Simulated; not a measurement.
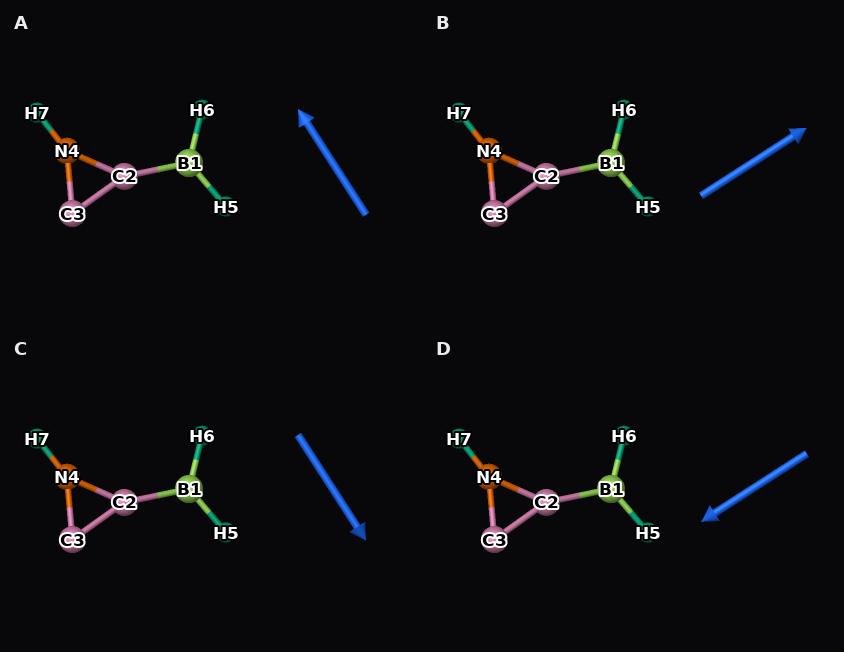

The same molecule four times, each with an arrow. The species is neutral and a spin doublet. Computed geometry: PBE0-D4/def2-TZVP optimisation. No frequency run is at hand to confirm it as a minimum. Properties computed with UKS PBE0-D4/def2-TZVP.

Which arrow points along the dipole moment, from the negative to the positive end?

A. The dipole moment is 3.39 D; it points from the side of H5 to the side of H7 (the outermost atoms at the two ends).

The PBE0-D4/def2-TZVP run behind this (7 atoms in its input) took 24 s on 2 threads of Arm Neoverse V2. The host was shared, and the program was a development build.
